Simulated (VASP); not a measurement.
## Geometry relaxation, with input and output: MgS (part 1 of 2)

System: MgS (2 atoms in the cell).
Method: Kohn-Sham DFT of a periodic cell, PBEsol, VASP PAW PBE potentials, recommended, no spin polarisation (VASP 6.6.1).

The structure was built on a prototype by a generator; it need not be a known phase.

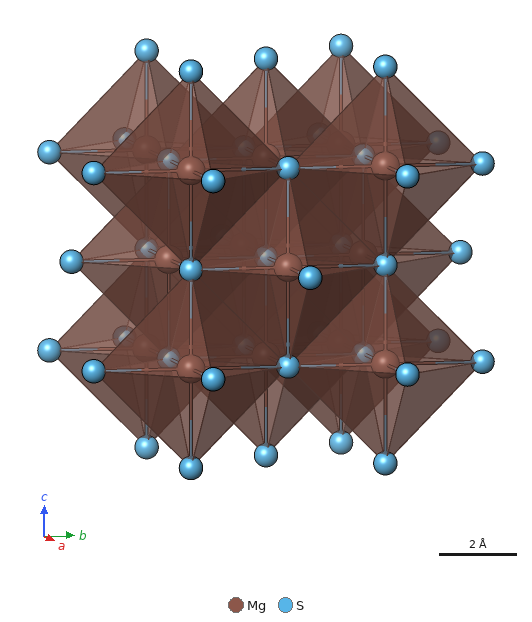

The structure as given in the input (polyhedral view of the cell 4 times as large as that of the calculation, set on its symmetry axes, seen slightly off an axis; polyhedra are completed across the faces of the cell).

**INCAR**
```
ALGO = Normal
EDIFF = 1E-6
EDIFFG = -0.005
ENCUT = 600
GGA = PS
IBRION = 2
ISIF = 3
ISMEAR = 0
LASPH = True
LCHARG = False
LREAL = False
LWAVE = False
NELM = 120
NSW = 60
PREC = Accurate
SIGMA = 0.02
```

**KPOINTS**
```
k-points
0
Gamma
  10 10 10
```

**POSCAR**
```
MgS
1.0
    0.0000000000      2.5950000000      2.5950000000
    2.5950000000      0.0000000000      2.5950000000
    2.5950000000      2.5950000000      0.0000000000
Mg S
1 1
Direct
    0.0000000000      0.0000000000      0.0000000000
    0.5000000000      0.5000000000      0.5000000000
```

Command:
```bash
cat potpaw_PBE.64/Mg/POTCAR potpaw_PBE.64/S/POTCAR > POTCAR
mpirun -np 1 vasp_std > vasp.out
```

**OSZICAR**
```
N       E                     dE             d eps       ncg     rms          rms(c)
DAV:   1     0.258189155623E+02    0.25819E+02   -0.41502E+03   768   0.931E+02
DAV:   2    -0.827896845345E+01   -0.34098E+02   -0.32379E+02  1032   0.113E+02
DAV:   3    -0.943724292980E+01   -0.11583E+01   -0.11583E+01   888   0.282E+01
DAV:   4    -0.944352232781E+01   -0.62794E-02   -0.62794E-02  1232   0.230E+00
DAV:   5    -0.944352601868E+01   -0.36909E-05   -0.36909E-05   936   0.552E-02    0.413E+00
DAV:   6    -0.911958723881E+01    0.32394E+00   -0.81890E-01   784   0.442E+00    0.312E+00
DAV:   7    -0.907813531178E+01    0.41452E-01   -0.20065E-01  1000   0.232E+00    0.196E+00
DAV:   8    -0.907551102176E+01    0.26243E-02   -0.89865E-03   864   0.766E-01    0.693E-01
DAV:   9    -0.907538699799E+01    0.12402E-03   -0.38984E-04  1008   0.155E-01    0.242E-01
DAV:  10    -0.907539046135E+01   -0.34634E-05   -0.47357E-05   984   0.429E-02    0.543E-02
DAV:  11    -0.907539230075E+01   -0.18394E-05   -0.92116E-07   976   0.837E-03    0.144E-02
DAV:  12    -0.907539215932E+01    0.14143E-06   -0.62854E-08   424   0.152E-03
   1 F= -.90753922E+01 E0= -.90753922E+01  d E =-.907539E+01
       N       E                     dE             d eps       ncg     rms          rms(c)
DAV:   1    -0.907779825698E+01   -0.24060E-02   -0.42062E-02   856   0.135E+00    0.340E-01
DAV:   2    -0.907596696588E+01    0.18313E-02   -0.53483E-03   800   0.396E-01    0.109E-01
DAV:   3    -0.907577249972E+01    0.19447E-03   -0.10936E-03   872   0.186E-01    0.716E-02
DAV:   4    -0.907577058369E+01    0.19160E-05   -0.78338E-06   856   0.251E-02    0.611E-02
DAV:   5    -0.907577010238E+01    0.48132E-06   -0.45395E-06   832   0.166E-02
   2 F= -.90757701E+01 E0= -.90757701E+01  d E =-.377943E-03
       N       E                     dE             d eps       ncg     rms          rms(c)
DAV:   1    -0.907587098021E+01   -0.10040E-03   -0.15913E-03   864   0.260E-01    0.654E-02
DAV:   2    -0.907580149155E+01    0.69489E-04   -0.20554E-04   816   0.776E-02    0.217E-02
DAV:   3    -0.907579354526E+01    0.79463E-05   -0.41752E-05   840   0.363E-02    0.136E-02
DAV:   4    -0.907579314278E+01    0.40248E-06   -0.29899E-07   448   0.503E-03
   3 F= -.90757931E+01 E0= -.90757931E+01  d E =-.400983E-03
```

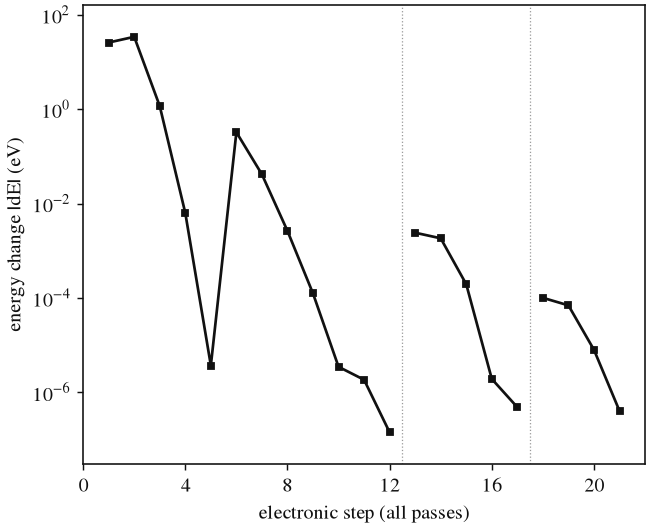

Convergence of the self-consistent field: energy change |dE| against the electronic step. Each stretch between dotted lines is the SCF of one geometry step of a relaxation. The 3 ionic steps take 4 to 12 electronic steps each. The density is held fixed in the first few steps, and dE rises again when its update begins.

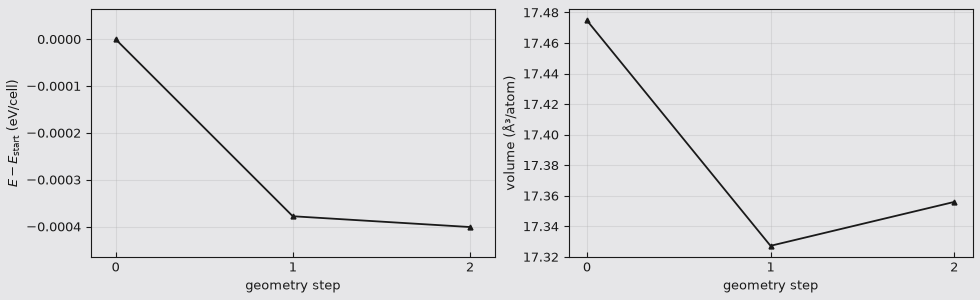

Progress of the relaxation, step by step (steps are counted from 0). After 2 geometry steps the energy has fallen by 0.4 meV per cell of the calculation. All forces vanish by symmetry, so only the cell relaxes. No atom moves by more than 0.005 Å relative to the cell. 

**Parts of OUTCAR**
```
EDIFF = 1E-6
   EDIFFG = -0.005
   ENCUT = 600
   GGA = PS
   IBRION = 2
   ISIF = 3
   ISMEAR = 0
   LASPH = True
   LREAL = False
   NELM = 120
   NSW = 60
   PREC = Accurate

 ion  position               nearest neighbor table
   1  0.000  0.000  0.000-   2 2.60   2 2.60   2 2.60   2 2.60   2 2.60   2 2.60
   2  0.500  0.500  0.500-   1 2.60   1 2.60   1 2.60   1 2.60   1 2.60   1 2.60

  LATTYP: Found a face centered cubic cell.
 ALAT       =     5.1900000000

  Lattice vectors:

 A1 = (   0.0000000000,   2.5950000000,   2.5950000000)
 A2 = (   2.5950000000,   0.0000000000,   2.5950000000)
 A3 = (   2.5950000000,   2.5950000000,   0.0000000000)

Analysis of symmetry for initial positions (statically):
=====================================================================
 Subroutine PRICEL returns:
 Original cell was already a primitive cell.

 Routine SETGRP: Setting up the symmetry group for a
 face centered cubic supercell.

 Subroutine GETGRP returns: Found 48 space group operations
 (whereof 48 operations were pure point group operations)
 out of a pool of 48 trial point group operations.

The static configuration has the point symmetry O_h .

Analysis of symmetry for dynamics (positions and initial velocities):
=====================================================================
 Subroutine PRICEL returns:
 Original cell was already a primitive cell.

 Routine SETGRP: Setting up the symmetry group for a
 face centered cubic supercell.

 Subroutine GETGRP returns: Found 48 space group operations
 (whereof 48 operations were pure point group operations)
 out of a pool of 48 trial point group operations.

The dynamic configuration has the point symmetry O_h .

 Subroutine INISYM returns: Found 48 space group operations
 (whereof 48 operations are pure point group operations),
 and found     1 'primitive' translations

----------------------------------------------------------------------------------------

                                     Primitive cell

  volume of cell :      34.9496

  direct lattice vectors                    reciprocal lattice vectors
     0.000000000  2.595000000  2.595000000    -0.192678227  0.192678227  0.192678227
     2.595000000  0.000000000  2.595000000     0.192678227 -0.192678227  0.192678227
     2.595000000  2.595000000  0.000000000     0.192678227  0.192678227 -0.192678227

  length of vectors
     3.669884194  3.669884194  3.669884194     0.333728479  0.333728479  0.333728479

  position of ions in fractional coordinates (direct lattice)
     0.000000000  0.000000000  0.000000000
     0.500000000  0.500000000  0.500000000

  ion indices of the primitive-cell ions
   primitive index   ion index
                 1           1
                 2           2

----------------------------------------------------------------------------------------

 KPOINTS: k-points

Automatic generation of k-mesh.
 Grid dimensions read from file:
 generate k-points for:   10   10   10

 Generating k-lattice:

  Cartesian coordinates                     Fractional coordinates (reciprocal lattice)
    -0.019267823  0.019267823  0.019267823     0.100000000  0.000000000  0.000000000
     0.019267823 -0.019267823  0.019267823     0.000000000  0.100000000  0.000000000
     0.019267823  0.019267823 -0.019267823     0.000000000  0.000000000  0.100000000

  Length of vectors
     0.033372848  0.033372848  0.033372848

  Shift w.r.t. Gamma in fractional coordinates (k-lattice)
     0.000000000  0.000000000  0.000000000

 Subroutine IBZKPT returns following result:
 ===========================================

 Found     47 irreducible k-points:

 Following reciprocal coordinates:
            Coordinates               Weight
  0.000000  0.000000  0.000000      1.000000
  0.100000  0.000000  0.000000      8.000000
  0.200000  0.000000  0.000000      8.000000
  0.300000  0.000000  0.000000      8.000000
  0.400000  0.000000  0.000000      8.000000
  0.500000  0.000000  0.000000      4.000000
  0.100000  0.100000  0.000000      6.000000
  0.200000  0.100000  0.000000     24.000000
  0.300000  0.100000  0.000000     24.000000
  0.400000  0.100000  0.000000     24.000000
  0.500000  0.100000  0.000000     24.000000
 -0.400000  0.100000  0.000000     24.000000
 -0.300000  0.100000  0.000000     24.000000
 -0.200000  0.100000  0.000000     24.000000
 -0.100000  0.100000  0.000000     12.000000
  0.200000  0.200000  0.000000      6.000000
  0.300000  0.200000  0.000000     24.000000
  0.400000  0.200000  0.000000     24.000000
  0.500000  0.200000  0.000000     24.000000
 -0.400000  0.200000  0.000000     24.000000
 -0.300000  0.200000  0.000000     24.000000
 -0.200000  0.200000  0.000000     12.000000
  0.300000  0.300000  0.000000      6.000000
  0.400000  0.300000  0.000000     24.000000
 [... further k-points ...]
   k-points           NKPTS =     47   k-points in BZ     NKDIM =     47   number of bands    NBANDS=      8
   number of dos      NEDOS =    301   number of ions     NIONS =      2
   total plane-waves  NPLWV =  27000
   dimension x,y,z NGX =    30 NGY =   30 NGZ =   30
   dimension x,y,z NGXF=    60 NGYF=   60 NGZF=   60
   ions per type =               1   1
   NGX,Y,Z   is equivalent  to a cutoff of  13.59, 13.59, 13.59 a.u.
   NGXF,Y,Z  is equivalent  to a cutoff of  27.18, 27.18, 27.18 a.u.
 SYSTEM =  unknown system
   PREC   = accura    normal or accurate (medium, high low for compatibility)
   ISTART =      0    job   : 0-new  1-cont  2-samecut
   ICHARG =      2    charge: 1-file 2-atom 10-const
   ISPIN  =      1    spin polarized calculation?
   LNONCOLLINEAR =      F non collinear calculations
   LSORBIT =      F    spin-orbit coupling
   LASPH  =      T    aspherical Exc in radial PAW
   ENCUT  =  600.0 eV  44.10 Ry    6.64 a.u.   7.33  7.33  7.33*2*pi/ulx,y,z
   NELM   =    120;   NELMIN=  2; NELMDL= -5     # of ELM steps
   EDIFF  = 0.1E-05   stopping-criterion for ELM
   LREAL  =      F    real-space projection
   EDIFFG = -.5E-02   stopping-criterion for IOM
   NSW    =     60    number of steps for IOM
   IBRION =      2    ionic relax: 0-MD 1-quasi-New 2-CG
   NFREE  =      1    steps in history (QN), initial steepest desc. (CG)
   ISIF   =      3    stress and relaxation
   ISYM   =      2    0-nonsym 1-usesym 2-fastsym
   POTIM  = 0.5000    time-step for ionic-motion
   TEBEG  =    0.0;   TEEND  =   0.0 temperature during run
   PSTRESS=    0.0 pullay stress
   NELECT =       8.0000    total number of electrons
   NUPDOWN=      -1.0000    fix difference up-down
   EMIN   =  10.00;   EMAX   =-10.00  energy-range for DOS
   EFERMI =   0.00;   METHOD = LEGACY
   ISMEAR =     0;   SIGMA  =   0.02  broadening in eV -4-tet -1-fermi 0-gaus
   EFERMI_NEDOS =   21; number of points for ismear=-14 and -15
   IALGO  =     38    algorithm
   IMIX   =      4    mixing-type and parameters
     AMIX     =   0.40;   BMIX     =  1.00
     AMIX_MAG =   1.60;   BMIX_MAG =  1.00
  volume/ion in A,a.u.               =      17.47       117.93
  Fermi-wavevector in a.u.,A,eV,Ry     =   1.001438  1.892444 13.644989  1.002878
  Thomas-Fermi vector in A             =   2.133860
   LORBIT       =      0    0 simple, 1 ext, 2 COOP (PROOUT), +10 PAW based schemes
   GGA     = PS    functional components
   LHFCALC =     F    Hartree Fock is set to
   AEXX    =    0.0000 exact exchange contribution
   IVDW    =     0    specifies the selected vdW correction
   LEPSILON=     F    determine dielectric tensor
   LRPA    =     F    only Hartree local field effects (RPA)
 conjugate gradient relaxation of ions
 non-spin polarized calculation
 Gauss-broadening in eV      SIGMA  =   0.02
  energy-cutoff  :      600.00
  volume of cell :       34.95
 maximum number of plane-waves:      1211
```

Run time: the PBEsol cell relaxation behind this (2 atoms in its input) took 46 s of wall time on one MPI rank of Intel Xeon Platinum 8375C (Ice Lake). The host was shared, so the time is rough.
